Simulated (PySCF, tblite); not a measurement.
# C5H11F2GeN: geometry, infrared bands and NMR shifts

Aim: predict the infrared bands and NMR shifts of C5H11F2GeN (`C[N]1CC[C@@H](F)[C@H](F)[GeH2]1`).

The runs use tblite 0.8.0 and PySCF 2.14.0, with density-fitted response routines of our own; the level of theory stands in each step. All values are computed, except where a source is named. Atoms are numbered from 0 throughout.

### 1 Starting geometry

20 atoms, charge 0, multiplicity 1; geometry from: force field or distance geometry start.

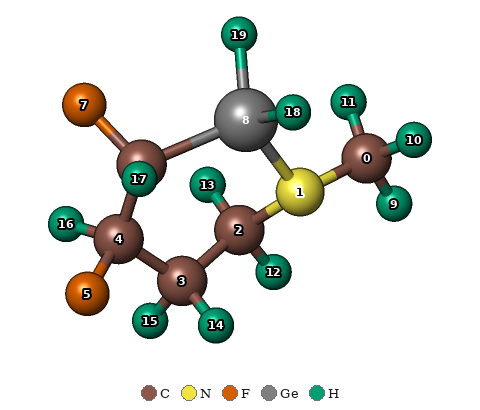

As it starts; carbon brown, nitrogen yellow, fluorine orange, germanium grey, hydrogen teal, atoms numbered.

### 2 Relaxing the molecule with GFN2-xTB

The job: settings as JSON, then the geometry in Å.

```
{"job": {"kind": "relax", "xc": "GFN2-xTB", "basis": "xTB"}, "charge": 0, "multiplicity": 1}
C      2.580600     0.218800    -0.053100
N      1.196100     0.135100     0.346400
C      0.552200    -1.092300    -0.105800
C     -0.759100    -1.310800     0.583000
C     -1.912500    -0.513600     0.125500
F     -2.897900    -0.606900     1.099900
C     -1.687600     0.926500    -0.158600
F     -2.301500     1.282000    -1.344000
Ge     0.135600     1.517000    -0.223200
H      3.158800    -0.679900     0.256300
H      3.023600     1.097700     0.471100
H      2.680900     0.432700    -1.138400
H      1.223400    -1.911500     0.224800
H      0.465600    -1.124400    -1.216400
H     -0.644800    -1.254100     1.705400
H     -1.029000    -2.387700     0.405500
H     -2.374500    -0.978200    -0.781600
H     -2.212000     1.513400     0.634000
H      0.287300     2.701100     0.790700
H      0.509700     2.045600    -1.624400
```

The run is started by

```console
OMP_NUM_THREADS=1 python probes_run.py task.json out
```

The driver reads the jobs from task.json and runs them one after another.

Log:

```text
step      E/eV     max force
  0    -832.94469    2.645
  1    -833.16180    1.201
  2    -833.21638    0.491
  3    -833.24683    0.411
  4    -833.26368    0.444
  5    -833.28068    0.329
  6    -833.29140    0.237
  7    -833.30148    0.229
  8    -833.31090    0.251
  9    -833.32193    0.294
 10    -833.33407    0.245
 11    -833.34491    0.214
 12    -833.35283    0.215
 13    -833.35932    0.203
 14    -833.36600    0.202
 15    -833.37363    0.249
 16    -833.38198    0.236
 17    -833.38984    0.175
 18    -833.39679    0.167
 19    -833.40297    0.172
 20    -833.40892    0.189
 21    -833.41529    0.180
 22    -833.42149    0.170
 23    -833.42656    0.167
 24    -833.43058    0.131
 25    -833.43395    0.124
 26    -833.43676    0.110
 27    -833.43927    0.104
 28    -833.44166    0.107
 29    -833.44415    0.113
 30    -833.44686    0.111
 31    -833.44968    0.100
 32    -833.45267    0.123
 33    -833.45603    0.152
 34    -833.45954    0.129
 35    -833.46258    0.127
 36    -833.46476    0.099
 37    -833.46625    0.084
 38    -833.46753    0.085
 39    -833.46887    0.088
 40    -833.47033    0.116
 41    -833.47194    0.087
 42    -833.47385    0.093
 43    -833.47512    0.079
 44    -833.47675    0.108
 45    -833.47859    0.111
 46    -833.48081    0.119
 47    -833.48324    0.105
 48    -833.48606    0.122
 49    -833.48927    0.153
 50    -833.49269    0.172
 51    -833.49613    0.152
 52    -833.49954    0.133
 53    -833.50267    0.134
 54    -833.50433    0.214
 55    -833.50838    0.145
 56    -833.51159    0.120
 57    -833.51469    0.134
 58    -833.51766    0.171
 59    -833.52043    0.133
 60    -833.52243    0.094
 61    -833.52398    0.087
 62    -833.52551    0.145
 63    -833.52695    0.154
 64    -833.52801    0.100
 65    -833.52856    0.051
 66    -833.52886    0.053
 67    -833.52930    0.068
 68    -833.52985    0.068
 69    -833.53045    0.057
 70    -833.53094    0.055
 71    -833.53134    0.055
 72    -833.53171    0.066
 73    -833.53204    0.054
 74    -833.53229    0.037
 75    -833.53246    0.033
 76    -833.53260    0.031
 77    -833.53275    0.029
 78    -833.53293    0.028
 79    -833.53313    0.025
 80    -833.53333    0.031
 81    -833.53354    0.037
 82    -833.53380    0.040
 83    -833.53412    0.039
 84    -833.53443    0.033
 85    -833.53469    0.032
 86    -833.53490    0.033
 87    -833.53512    0.033
 88    -833.53534    0.028
 89    -833.53553    0.028
 90    -833.53566    0.029
 91    -833.53576    0.022
 92    -833.53587    0.024
 93    -833.53601    0.026
 94    -833.53615    0.022
 95    -833.53626    0.021
 96    -833.53635    0.018
 97    -833.53644    0.017
 98    -833.53652    0.020
 99    -833.53661    0.022
100    -833.53669    0.024
101    -833.53679    0.025
102    -833.53693    0.022
103    -833.53708    0.031
104    -833.53720    0.032
105    -833.53728    0.023
106    -833.53735    0.018
107    -833.53744    0.019
108    -833.53752    0.023
109    -833.53759    0.025
110    -833.53763    0.022
111    -833.53767    0.018
112    -833.53771    0.014
113    -833.53775    0.015
114    -833.53777    0.011
115    -833.53780    0.012
116    -833.53783    0.015
117    -833.53790    0.020
118    -833.53800    0.029
119    -833.53811    0.029
120    -833.53821    0.023
121    -833.53828    0.024
122    -833.53834    0.020
123    -833.53840    0.016
124    -833.53847    0.018
125    -833.53853    0.020
126    -833.53858    0.018
127    -833.53863    0.016
128    -833.53869    0.018
129    -833.53874    0.015
130    -833.53878    0.014
131    -833.53881    0.015
132    -833.53883    0.014
133    -833.53885    0.009
```

The steps of the relaxation: (not every step is listed)

| step | energy from step 0 (eV) | largest force (eV/Å) |
| --- | --- | --- |
| 0 | 0.0000 | 2.6449 |
| 1 | -0.2171 | 1.2007 |
| 2 | -0.2717 | 0.4905 |
| 3 | -0.3021 | 0.4109 |
| 4 | -0.3190 | 0.4435 |
| 5 | -0.3360 | 0.3286 |
| 6 | -0.3467 | 0.2369 |
| 7 | -0.3568 | 0.2294 |
| 8 | -0.3662 | 0.2505 |
| 20 | -0.4642 | 0.1892 |
| 32 | -0.5080 | 0.1231 |
| 44 | -0.5321 | 0.1077 |
| 56 | -0.5669 | 0.1203 |
| 68 | -0.5852 | 0.0680 |
| 80 | -0.5886 | 0.0308 |
| 92 | -0.5912 | 0.0239 |
| 104 | -0.5925 | 0.0320 |
| 116 | -0.5931 | 0.0153 |
| 128 | -0.5940 | 0.0180 |
| 129 | -0.5940 | 0.0147 |
| 130 | -0.5941 | 0.0137 |
| 131 | -0.5941 | 0.0149 |
| 132 | -0.5941 | 0.0142 |
| 133 | -0.5942 | 0.0088 |

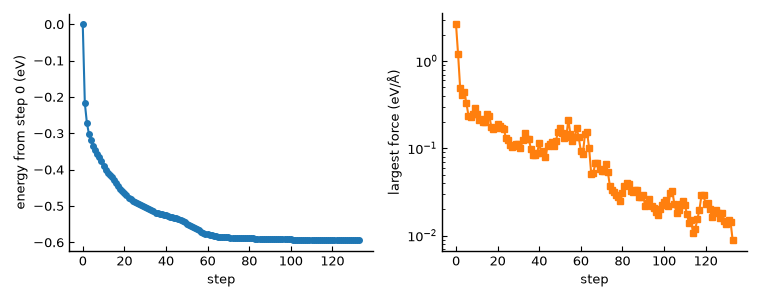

Energy and largest force along the relaxation.

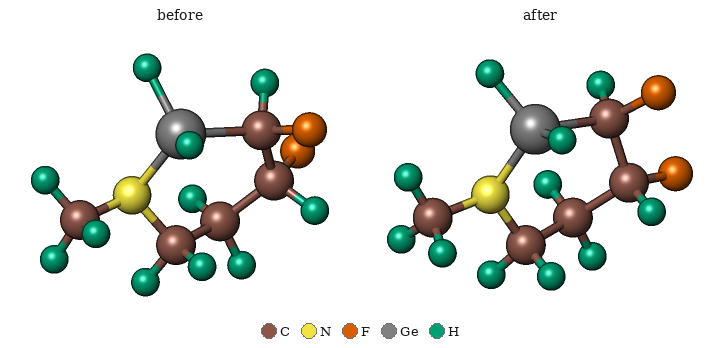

The geometry before (left) and after (right).

Close pairs (by a distance rule), those that changed most:

| bond | before (Å) | after (Å) | change (Å) |
| --- | --- | --- | --- |
| C6–Ge8 | 1.918 | 1.992 | +0.074 |
| Ge8–H18 | 1.566 | 1.504 | -0.062 |
| C3–C4 | 1.475 | 1.524 | +0.050 |
| C3–H14 | 1.130 | 1.093 | -0.037 |
| C3–H15 | 1.124 | 1.092 | -0.033 |
| C4–C6 | 1.485 | 1.514 | +0.029 |
| C2–C3 | 1.497 | 1.524 | +0.026 |
| C0–H10 | 1.115 | 1.089 | -0.026 |

The final coordinates are the input of the step that follows.

### 3 Vibrational analysis with GFN2-xTB

The job: settings as JSON, then the geometry in Å.

```
{"job": {"kind": "ir", "xc": "GFN2-xTB", "basis": "xTB"}, "charge": 0, "multiplicity": 1}
C      2.573325     0.210398    -0.067352
N      1.141073     0.156986     0.147765
C      0.590006    -1.174373    -0.045178
C     -0.784268    -1.303923     0.599849
C     -1.867130    -0.502547    -0.113630
F     -3.099740    -0.942410     0.344645
C     -1.730473     0.982804     0.147097
F     -2.594560     1.693957    -0.675098
Ge     0.110204     1.594336    -0.305613
H      3.076002    -0.466482     0.627937
H      2.916982     1.226075     0.122232
H      2.858721    -0.068452    -1.088444
H      1.267179    -1.886574     0.440148
H      0.531706    -1.453259    -1.108639
H     -0.725692    -0.968277     1.637891
H     -1.088122    -2.352543     0.594506
H     -1.866520    -0.698926    -1.193801
H     -2.039989     1.202964     1.172717
H      0.623072     2.739661     0.523211
H      0.103075     2.021263    -1.763277
```

Log:

```text
mode    cm-1     km/mol
  1      53.1      1.45
  2      75.9      0.70
  3     172.8      6.66
  4     202.0      6.73
  5     216.1      2.24
  6     242.0      3.90
  7     245.4      4.12
  8     262.6      2.60
  9     298.5      6.88
 10     314.6      7.10
 11     354.2     19.93
 12     444.2     40.13
 13     479.0     17.98
 14     505.8     36.49
 15     547.2     39.52
 16     559.2     14.48
 17     654.0    250.45
 18     699.5     21.94
 19     824.6    198.75
 20     861.8      2.67
 21     904.9      7.63
 22     967.4     19.52
 23     999.1     88.98
 24    1011.6     80.19
 25    1064.7     13.53
 26    1081.7      5.10
 27    1098.0     19.60
 28    1119.0      3.36
 29    1136.6      6.95
 30    1161.7     34.83
 31    1173.1     10.56
 32    1205.7     37.71
 33    1237.8     10.92
 34    1256.5      4.14
 35    1275.1      1.53
 36    1315.3      9.74
 37    1341.8      4.21
 38    1349.2     19.86
 39    1417.7      0.56
 40    1463.7      6.08
 41    1477.2      4.77
 42    1494.4      4.38
 43    1501.5      2.75
 44    1856.3    326.39
 45    1983.2    388.34
 46    2837.5     66.63
 47    2895.7     61.93
 48    2907.5     26.92
 49    2925.5     49.29
 50    2933.5     32.60
 51    2957.8     57.24
 52    2978.0     37.76
 53    2990.7     19.62
 54    3006.3     28.29
```

Which atoms move in the most intense modes:

| cm⁻¹ | km/mol | atoms |
| --- | --- | --- |
| 654 | 250.4 | H18 57 %, H19 31 % |
| 825 | 198.8 | H18 52 %, H19 43 % |
| 999 | 89.0 | C4 44 %, F5 24 % |
| 1012 | 80.2 | C6 48 %, F7 24 % |
| 1856 | 326.4 | H19 96 % |
| 1983 | 388.3 | H18 96 % |
| 2838 | 66.6 | H13 90 % |
| 2896 | 61.9 | H11 89 % |

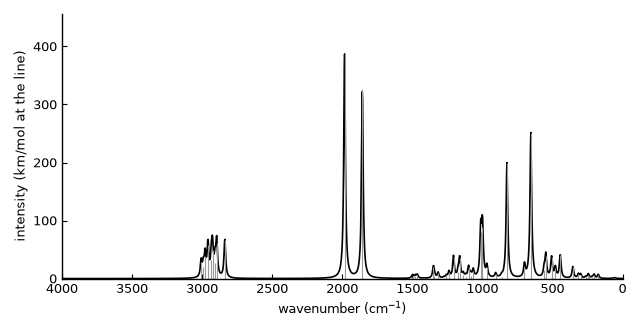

The infrared spectrum from these modes, unscaled. Lines are broadened to a width of 14 cm⁻¹ (Lorentzian).

### 4 Shielding tensors: PBE0/pcSseg-1

The job, as its differences from that of step 3:

```diff
@@ -1,2 +1,2 @@
-{"job": {"kind": "ir", "xc": "GFN2-xTB", "basis": "xTB"}, "charge": 0, "multiplicity": 1}
+{"job": {"kind": "nmr", "xc": "PBE0", "basis": "pcSseg-1"}, "charge": 0, "multiplicity": 1}
 C      2.573325     0.210398    -0.067352
```

With the program's defaults for keys left out, this is: GIAO PBE0/pcSseg-1 NMR shielding, non-relativistic, gas phase.

Log:

```text
coarse grid: 76232 points
cycle   1  E = -2527.4412011497  dE =  4.077e-01  |g| = 1.076e+00  |ddm| = 4.018e+00
cycle   2  E = -2527.3343294722  dE =  1.069e-01  |g| = 1.331e+00  |ddm| = 1.483e+00
cycle   3  E = -2527.5568927939  dE = -2.226e-01  |g| = 1.801e-01  |ddm| = 9.996e-01
cycle   4  E = -2527.5618720352  dE = -4.979e-03  |g| = 6.584e-02  |ddm| = 1.548e-01
cycle   5  E = -2527.5625079213  dE = -6.359e-04  |g| = 7.597e-03  |ddm| = 5.127e-02
cycle   6  E = -2527.5625170866  dE = -9.165e-06  |g| = 3.619e-03  |ddm| = 1.096e-02
cycle   7  E = -2527.5625196643  dE = -2.578e-06  |g| = 1.013e-03  |ddm| = 4.014e-03
final grid: 162376 points
cycle   8  E = -2527.5625412748  dE =  2.184e-07  |g| = 1.597e-03  |ddm| = 2.828e-03
cycle   9  E = -2527.5625404055  dE =  8.694e-07  |g| = 2.639e-03  |ddm| = 3.509e-03
cycle  10  E = -2527.5625417776  dE = -1.372e-06  |g| = 8.655e-05  |ddm| = 2.242e-03
cycle  11  E = -2527.5625417794  dE = -1.748e-09  |g| = 2.246e-05  |ddm| = 1.130e-04
cycle  12  E = -2527.5625417794  dE = -6.412e-11  |g| = 3.300e-06  |ddm| = 1.418e-05
converged SCF energy = -2527.5625417794

GIAO shielding tensors (ppm)
atom      isotropic    diamagn.    paramagn.     s11        s22        s33       span
  0 C      143.656     242.300     -98.644    118.710    125.880    186.380     67.670
  1 N      234.290     330.027     -95.737    195.829    233.947    273.095     77.265
  2 C      131.889     247.011    -115.122    109.636    121.453    164.577     54.942
  3 C      150.270     248.741     -98.471    133.585    146.485    170.740     37.155
  4 C       87.904     245.842    -157.938     59.816     74.730    129.166     69.350
  5 F      358.633     470.699    -112.066    326.198    363.980    385.719     59.521
  6 C       93.838     249.917    -156.078     55.994     76.198    149.323     93.329
  7 F      411.935     472.151     -60.216    375.951    408.896    450.959     75.008
  8 Ge    1406.443    2756.170   -1349.727   1286.346   1386.110   1546.874    260.528
  9 H       29.072      28.589       0.484     24.097     26.485     36.635     12.538
 10 H       29.005      28.807       0.198     23.600     26.989     36.426     12.826
 11 H       29.117      28.270       0.847     24.379     26.338     36.634     12.255
 12 H       29.048      31.392      -2.344     23.761     28.479     34.906     11.146
 13 H       28.817      31.568      -2.752     25.134     26.848     34.469      9.335
 14 H       30.041      31.447      -1.406     27.291     28.604     34.227      6.936
 15 H       29.647      29.870      -0.223     24.300     28.490     36.150     11.849
 16 H       26.682      30.544      -3.862     23.505     27.132     29.410      5.905
 17 H       26.450      30.362      -3.912     24.204     27.201     27.945      3.741
 18 H       27.033      29.707      -2.674     20.483     21.940     38.676     18.193
 19 H       26.939      29.217      -2.277     20.960     21.674     38.183     17.224
```

Run time: 78 s. Hardware: 1 thread of Arm Neoverse V1, shared host; peak memory 0.97 GiB.

Shifts follow as δ = σ(reference) − σ, with reference shieldings (ppm) from runs at the same level and on the same kind of geometry: ¹H TMS 31.72, ¹³C TMS 186.9, ¹⁹F CFCl3 170.9, ¹⁵N NH3 267.7, ⁷³Ge GeMe4 1331. The references are single molecules in the gas phase, so shifts against H2O, NH3, PH3, H3PO4 or CFCl3 are not on the usual liquid scales and can be off by tens of ppm. Atoms listed in one row are averaged.

| atoms | environment | σ (ppm) | δ (ppm) |
| --- | --- | --- | --- |
| C4 | sp3 CH bonded to F | 87.9 | 99.0 |
| C6 | sp3 CH bonded to F and Ge | 93.8 | 93.1 |
| C2 | sp3 CH2 bonded to N | 131.9 | 55.0 |
| C0 | methyl carbon bonded to N | 143.7 | 43.3 |
| C3 | sp3 CH2 in a ring | 150.3 | 36.7 |
| H17 | hydrogen on an sp3 CH bonded to F and Ge | 26.45 | 5.27 |
| H16 | hydrogen on an sp3 CH bonded to F | 26.68 | 5.03 |
| H19 | hydrogen on a germanium bonded to C, N, in a 6-membered ring | 26.94 | 4.78 |
| H18 | hydrogen on a germanium bonded to C, N, in a 6-membered ring | 27.03 | 4.68 |
| H13 | hydrogen on an sp3 CH2 bonded to N | 28.82 | 2.90 |
| H12 | hydrogen on an sp3 CH2 bonded to N | 29.05 | 2.67 |
| H9, H10, H11 | hydrogen on a methyl carbon bonded to N | 29.06 | 2.65 |
| H15 | hydrogen on an sp3 CH2 in a ring | 29.65 | 2.07 |
| H14 | hydrogen on an sp3 CH2 in a ring | 30.04 | 1.68 |
| N1 | nitrogen bonded to 2 C, Ge, in a 6-membered ring | 234.3 | 33.4 |
| F5 | fluorine on an sp3 carbon | 358.6 | -187.7 |
| F7 | fluorine on an sp3 carbon | 411.9 | -241.0 |
| Ge8 | germanium bonded to C, N, 2 H, in a 6-membered ring | 1406 | -75 |

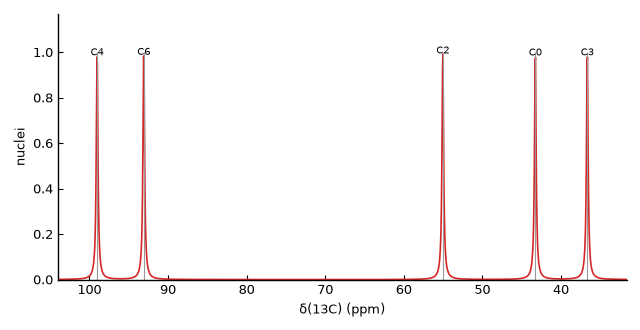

¹³C lines at the computed shifts, without couplings. Lines are broadened to a width of 0.25 ppm (Lorentzian).

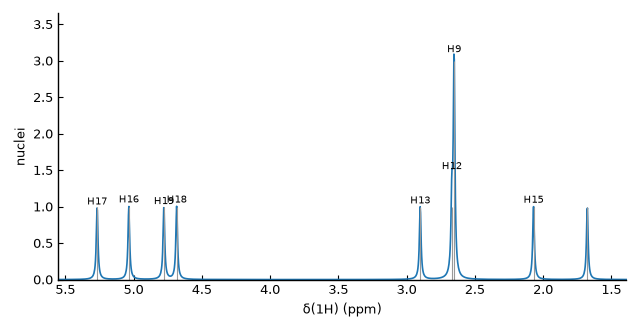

¹H lines at the computed shifts, without couplings. Lines are broadened to a width of 0.01 ppm (Lorentzian).

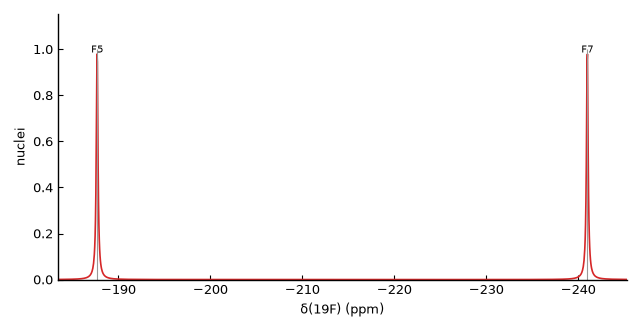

¹⁹F lines at the computed shifts, without couplings. Lines are broadened to a width of 0.21 ppm (Lorentzian).

The run also stored atomic charges by several schemes (e):

| atoms | Mulliken | IAO | Hirshfeld | ESP fit |
| --- | --- | --- | --- | --- |
| C0 | -0.05 | -0.30 | -0.07 | -0.51 |
| N1 | -0.87 | -0.48 | -0.18 | -0.26 |
| C2 | 0.00 | -0.15 | -0.03 | -0.05 |
| C3 | -0.21 | -0.28 | -0.08 | -0.29 |
| C4 | 0.19 | 0.17 | 0.05 | 0.26 |
| F5 | -0.34 | -0.33 | -0.12 | -0.27 |
| C6 | -0.04 | -0.07 | -0.03 | -0.07 |
| F7 | -0.34 | -0.32 | -0.12 | -0.22 |
| Ge8 | 0.65 | 0.73 | 0.37 | 0.39 |

IAO charges:

C0 -0.30; N1 -0.48; C2 -0.15; C3 -0.28; C4 0.17; F5 -0.33; C6 -0.07; F7 -0.32; Ge8 0.73; H9 0.14; H10 0.14; H11 0.12; H12 0.14; H13 0.11; H14 0.14; H15 0.16; H16 0.14; H17 0.16; H18 -0.09; H19 -0.11

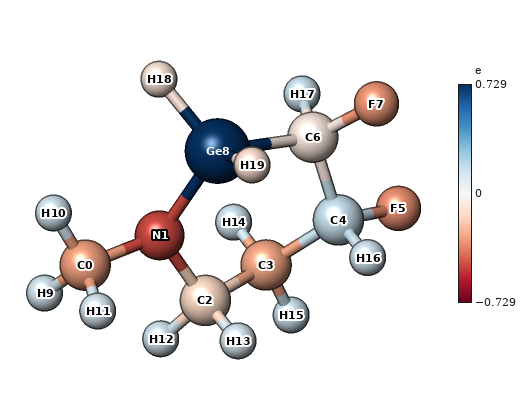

IAO charges, as colours on the atoms.

Mayer bond orders: C0–N1 0.97, N1–C2 0.94, C2–C3 1.03, C3–C4 1.01, C4–F5 0.86, C4–C6 0.97, C6–F7 0.82, C6–Ge8 0.87, Ge8–N1 0.84.

Ring of atoms N1, C2, C3, C4, C6, Ge8: NICS(0) -5.3, NICS(1) -3.2, NICS(1)zz 2.7 ppm (means of both faces).

### 5 What came out

| quantity | value |
| --- | --- |
| strongest single infrared mode (GFN2-xTB) | 1983 cm⁻¹, 388 km/mol |
| zero-point energy (GFN2-xTB) | 94.8 kcal/mol |
| ¹³C shifts against TMS (PBE0/pcSseg-1) | 99.0, 93.1, 55.0, 43.3, 36.7 ppm |
| ¹H shifts against TMS (PBE0/pcSseg-1, means over atoms taken as alike) | 5.27, 5.03, 4.78, 4.68, 2.90, 2.67, 2.65, 2.07, 1.68 ppm |
| ¹⁵N shifts against NH3 (PBE0/pcSseg-1) | 33.4 ppm |
| ¹⁹F shifts against CFCl3 (PBE0/pcSseg-1) | -187.7, -241.0 ppm |
| ⁷³Ge shifts against GeMe4 (PBE0/pcSseg-1) | -75 ppm |

In words: Relaxing lowered the energy by 0.594 eV in 133 steps; the close pair that moved most is C6–Ge8, from 1.918 to 1.992 Å. All 54 modes are real, so the xTB geometry is a minimum. The strongest single mode, at 1983 cm⁻¹, moves mainly H18. GFN2-xTB is a fitted tight-binding method: band positions and strengths are rough. Its intensities can rank the bands wrongly. H17 (hydrogen on an sp3 CH bonded to F and Ge) lies farthest downfield among hydrogen, at 5.27 ppm; its carbon carries F, an electronegative neighbour. At PBE0/pcSseg-1: Shielding is most anisotropic at Ge8 (span 261 ppm, paramagnetic term -1350 ppm). Spin-orbit coupling is left out, which matters for shieldings and couplings at and beside the heavy atoms.
